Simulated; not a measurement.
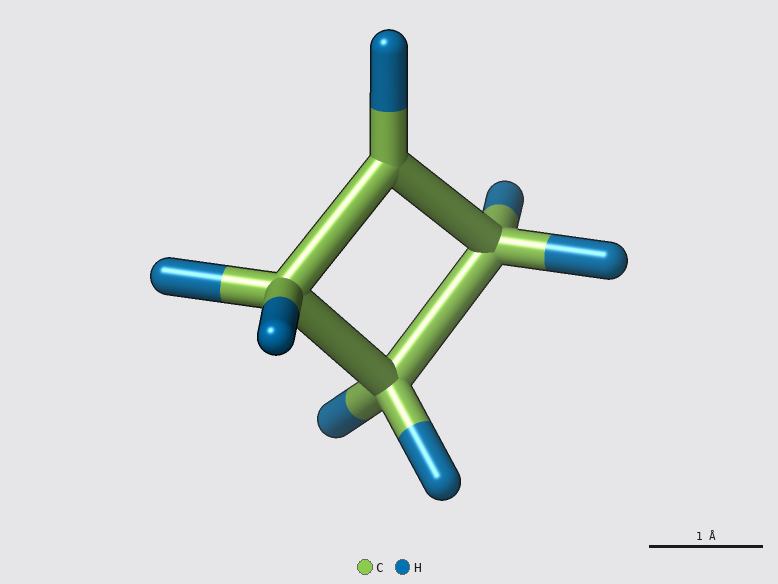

The picture shows the input geometry.

The calculation was set up as follows.

```yaml
crystal:
  periodic: [false, false, false]
  atoms:
    - {symbol: C, position_ang: [-0.334009, 0.671080, -0.857472]}
    - {symbol: C, position_ang: [-0.005248, 0.938761, 0.573783]}
    - {symbol: C, position_ang: [0.284086, -0.577967, 0.730110]}
    - {symbol: C, position_ang: [-0.057879, -0.793173, -0.768343]}
    - {symbol: H, position_ang: [-0.643233, 1.312649, -1.673250]}
    - {symbol: H, position_ang: [-0.827305, 1.322369, 1.191260]}
    - {symbol: H, position_ang: [0.856839, 1.594872, 0.749862]}
    - {symbol: H, position_ang: [-0.382809, -1.093594, 1.421650]}
    - {symbol: H, position_ang: [1.313336, -0.817371, 0.998678]}
    - {symbol: H, position_ang: [0.773131, -1.159591, -1.384652]}
    - {symbol: H, position_ang: [-0.911709, -1.455034, -0.961027]}
basis:
  gaussian: {orbitals: def2-SVP}
magnetization: {spin_polarized: false, initial_magnetization: 1}
hamiltonian: {xc: {name: PBE}, dispersion: d3bjatm}
md: {timestep: 0.5 fs, n_steps: 20, ensemble: nve, temperature: 1500, initial_velocities: maxwell_boltzmann, seed: 851}
```

Command:

```sh
dft run in.yaml --threads 4 --pin off --events-out ev --progress --plain --max-ram 10444MiB
```

What the program printed (its end):

```
mean field -4249.42700972 eV, -156.1635622420 hartree, gradient 1.0e-5 eV, S^2 0.750000; 1 other end points of the search recorded, 0 dependent functions left out
the calculation of the forces begins
reference -4249.42703966 eV, -156.1635633425 hartree; 16, 15 occupied and 75, 76 virtual orbitals, 1038 factors
md step    20: t =    10.00 fs  T =   464.2 K  F+E_penalty+E_count = -4249.61701835 eV  E_kin = 0.540042 eV  conserved = -4249.07697677 eV  (53 SCF iters, 3 dispersion substeps)
Total energy: -4249.61704830 eV, -156.1705460310 hartree
Atom 0 at    -0.290257     0.685046    -0.829779 Å, force    -0.651335    -0.964532    -0.350804 eV/Å
Atom 1 at    -0.049653     0.993051     0.607882 Å, force     4.736299    -2.198758    -1.688764 eV/Å
Atom 2 at     0.269311    -0.566616     0.763781 Å, force    -2.021521     0.683756    -1.274894 eV/Å
Atom 3 at    -0.075736    -0.890645    -0.896801 Å, force     2.641717     3.583615     3.533739 eV/Å
Atom 4 at    -0.832431     1.343053    -1.504844 Å, force    -0.223557     0.188175    -0.711348 eV/Å
Atom 5 at    -0.637143     1.600488     1.212775 Å, force    -2.541968     0.884624     1.425662 eV/Å
Atom 6 at     0.975892     1.578238     0.862301 Å, force    -1.222603    -0.832823    -0.882730 eV/Å
Atom 7 at    -0.222981    -1.057492     1.603860 Å, force    -1.046308    -0.623363    -0.032705 eV/Å
Atom 8 at     1.271679    -0.711685     1.016058 Å, force     2.563071    -0.288785     0.115692 eV/Å
Atom 9 at     0.867695    -1.224704    -1.436900 Å, force    -0.706533     0.263724     0.312603 eV/Å
Atom 10 at    -0.847848    -1.610719    -1.017576 Å, force    -1.527263    -0.695634    -0.446450 eV/Å
Dipole moment:     0.000760    -0.033019     0.086218 e Å
```

The run converged.

Timing: the run behind this (11 atoms in its input) took 26 s (wall time) on 4 threads of Arm Neoverse V1. The host was shared, and the program was a development build.
